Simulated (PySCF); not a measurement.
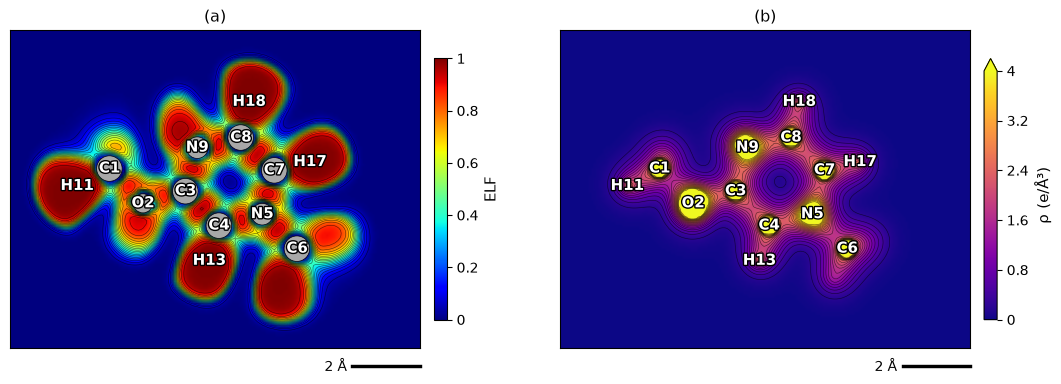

C6H9N2O (charge +1). (a) electron localisation function; (b) electron density on the plane of atoms C3, C4 and H13. Grey discs cover the atomic cores in the ELF map.

Geometry: GFN2-xTB.

Level of theory: PBE0/pcSseg-1, SCF density, gas phase, non-relativistic (PySCF 2.14.0).

The calculation's input:

```
{"job": {"kind": "nmr", "xc": "PBE0", "basis": "pcSseg-1"}, "charge": 1, "multiplicity": 1}
C      3.269003     0.093794    -0.244796
O      2.087927    -0.709520    -0.264480
C      0.941697    -0.114393    -0.103551
C     -0.233326    -0.908920    -0.112331
N     -1.411991    -0.330039     0.056943
C     -2.618467    -1.123508     0.084792
C     -1.492565     0.999224     0.229966
C     -0.324455     1.747585     0.225511
N      0.863807     1.205383     0.065044
H      3.373407     0.590317     0.720552
H      4.094093    -0.593430    -0.412813
H      3.230098     0.848675    -1.030543
H     -0.170055    -1.977037    -0.252143
H     -2.449942    -2.094934    -0.375012
H     -2.934355    -1.278230     1.118841
H     -3.420696    -0.609079    -0.442667
H     -2.465918     1.440601     0.367921
H     -0.347021     2.819829     0.357110
```

Command:

```sh
OMP_NUM_THREADS=1 python probes_run.py task.json out
```

Read the bonding off the picture.

Atoms in the plane: C, O, N and H. C–O (1.30 Å): ρ at the midpoint is about 2.7 e/Å³; the ELF peaks at about 0.90 between the atoms (a polar covalent bond). C–N (1.32 Å): ρ at the midpoint is about 2.5 e/Å³; the ELF peaks at about 0.90 between the atoms; localised, covalent bonding. C–C (1.39 Å): ρ at the midpoint is about 2.1 e/Å³; the ELF peaks at about 0.95 between the atoms: a covalent bond. C–H (1.08 Å): ρ at the midpoint is about 2.1 e/Å³; the ELF climbs to about 1 towards the hydrogen, as it does in any bond to H (a covalent bond by its length). C–O (1.43 Å): ρ is about 1.9 e/Å³ halfway, with its minimum of 1.6 e/Å³ about 0.5 Å from C; the ELF peaks at about 0.90 between the atoms (a polar covalent bond). The ELF also peaks beside O2 and N9, away from the bonds: lone-pair regions.

Timing: the PBE0/pcSseg-1 NMR shielding run behind this (18 atoms in its input) took 1.7 min on one thread (processor not recorded).
